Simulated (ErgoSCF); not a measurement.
# PH3S (SMILES [PH3]=S): levels of theory compared

Wanted: a comparison of 6 runs (HF/STO-3G, HF/def2-SVP, PBE/6-31G, B3LYP/6-31G*, PBE/6-31G**, PBE0/def2-SVP) of PH3S. 

The results are computed with ErgoSCF 3.8.

2 further runs of the same task are left out: 1 that didn't finish, 1 set aside as unsound or not needed.

**1. Starting point**

PH3S: 5 atoms, total charge 0, spin state singlet. As SMILES, `[PH3]=S`. Geometry: relaxed at GFN2-xTB.

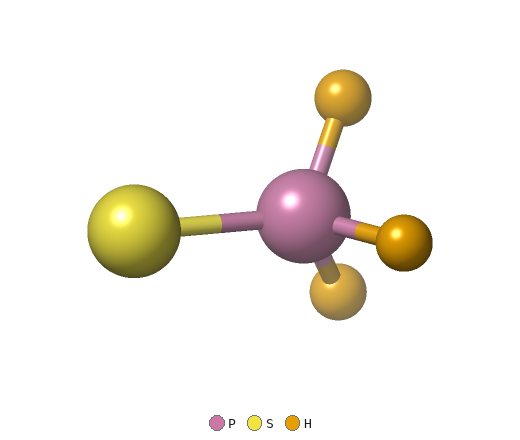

The structure, seen from a chosen angle (phosphorus pink, sulfur yellow, hydrogen amber).

**2. A single-point energy at HF/STO-3G (run 1)**

job.ego reads:

```
set_nthreads("env")
tmpdir = "."
scf.use_diagonalization = 1
basis = "STO-3G"
scf.max_number_of_iterations = 120
scf.output_mulliken_pop = 1
molecule_inline Angstrom
P  0.007920 -0.006600 0.007660
S  1.261690 -0.941140 1.111260
H  -1.166840 0.461930 0.594540
H  -0.532470 -0.676580 -1.089190
H  0.429710 1.162380 -0.624270
EOF
run "HF"
```

The basis set STO-3G is read from a file made from the Basis Set Exchange's data (not shown).

Launch:

```bash
ergo job.ego
```

Log:

```text
[...]
INSC SCF_general constructor, number of basis functions: 21
[...]
INSC Energy   1 =       -681.41592273047
[...]
INDE E_LUMO =          0.43785827343
[...]
INSC Energy  11 =       -731.73062937393  ( diff      0.000000000000796 )
[...]
RESC CONVERGED after  11 iterations.
RESC FINAL ENERGY:       -731.73062937393
[...]
INSC SCF: dipole_moment_x [atomic units] =      -1.14289804
INSC SCF: dipole_moment_y [atomic units] =       0.85108289
INSC SCF: dipole_moment_z [atomic units] =      -1.00529820
[...]
```

Run time: 0.93 s. Hardware: 1 thread of Arm Neoverse V2, shared host; peak memory 0.26 GiB.

**3. A single-point energy at HF/def2-SVP (run 2)**

job.ego reads:

```
set_nthreads(1)
molecule_inline
P  0.01496663 -0.01247219 0.01447530
S  2.38424855 -1.77849684 2.09997705
H  -2.20500803 0.87292119 1.12351777
H  -1.00622247 -1.27855090 -2.05827080
H  0.81203421 2.19657985 -1.17969933
EOF
basis = "def2-SVP"
scf.use_diagonalization = 1
scf.output_mulliken_pop = 1
scf.max_number_of_iterations = 120
tmpdir = "."
run "HF"
```

The basis set def2-SVP is read from a file made from the Basis Set Exchange's data (not shown).

Launch:

```bash
ergo job.ego
```

Log:

```text
[...]
INSC SCF_general constructor, number of basis functions: 51
[...]
INSC Energy   1 =       -373.28696939666
[...]
INDE E_LUMO =          0.14769749805
[...]
INSC Energy  14 =       -739.76862022798  ( diff     -0.000000000043656 )
[...]
RESC CONVERGED after  14 iterations.
RESC FINAL ENERGY:       -739.76862022798
[...]
INSC SCF: dipole_moment_x [atomic units] =      -1.10180796
INSC SCF: dipole_moment_y [atomic units] =       0.82059205
INSC SCF: dipole_moment_z [atomic units] =      -0.96924950
[...]
```

Run time: 4.8 s. Hardware: 1 thread of Arm Neoverse V2, shared host; peak memory 0.26 GiB.

Runs 3 to 5 aren't shown in full; the table further down has their settings and results.

**4. A single-point energy at PBE0/def2-SVP (run 6)**

job.ego reads:

```
# single point, H3PS
set_nthreads(1)
XC.angint = 41
XC.radint = 1e-11
basis = "def2-SVP"
scf.use_diagonalization = 1
scf.max_number_of_iterations = 120
spin_polarization = 0
scf.output_mulliken_pop = 1
XC.sparse_mode = 0
tmpdir = "."
molecule_inline Angstrom
P  0.007920 -0.006600 0.007660
S  1.261690 -0.941140 1.111260
H  -1.166840 0.461930 0.594540
H  -0.532470 -0.676580 -1.089190
H  0.429710 1.162380 -0.624270
EOF
run "PBE0"
```

The basis set def2-SVP is read from a file made from the Basis Set Exchange's data (not shown).

Launch:

```bash
ergo < job.ego
```

Log:

```text
[...]
INDF Weighted mixed functional:
[...]
INSC Energy   1 =       -380.82614146076
[...]
INDE E_LUMO =          0.02337751288
[...]
INSC Energy  15 =       -740.82777180906  ( diff      0.000000000000000 )
[...]
RESC CONVERGED after  15 iterations.
RESC FINAL ENERGY:       -740.82777180906
[...]
INSC SCF: dipole_moment_x [atomic units] =      -0.96565313
INSC SCF: dipole_moment_y [atomic units] =       0.71935970
INSC SCF: dipole_moment_z [atomic units] =      -0.84966078
[...]
```

Wall time 7.2 s (1 thread of Arm Neoverse V2, shared host); peak memory 0.26 GiB.

**5. Overview of the runs**

```csv
run,level,integration grid,radint,energy (Eh),dipole moment (D),wall time
1,HF/STO-3G,–,–,-731.730629,4.43,0.93 s
2,HF/def2-SVP,–,–,-739.768620,4.27,4.8 s
3,PBE/6-31G,Turbo,1e-11,-740.863866,4.37,5.7 s
4,B3LYP/6-31G* (spherical functions),Turbo,1e-11,-741.325472,3.87,11 s
5,PBE/6-31G** (spherical functions),Turbo,1e-11,-740.954151,3.73,7.8 s
6,PBE0/def2-SVP,Turbo,1e-11,-740.827772,3.75,7.2 s
```

**6. Summary of results**

| quantity | value |
| --- | --- |
| run 6: total energy | -740.82777 Eh |
| run 6: dipole moment | 3.75 D |

What this shows: The dipole moment (its size) runs from 3.73 D (PBE/6-31G**) to 4.43 D (HF/STO-3G). The two ends differ in method and basis. Totals of different functionals can't be ranked against each other. In run 1 the basis is minimal, so the values are rough. All runs together took 37 s, the longest 11 s.
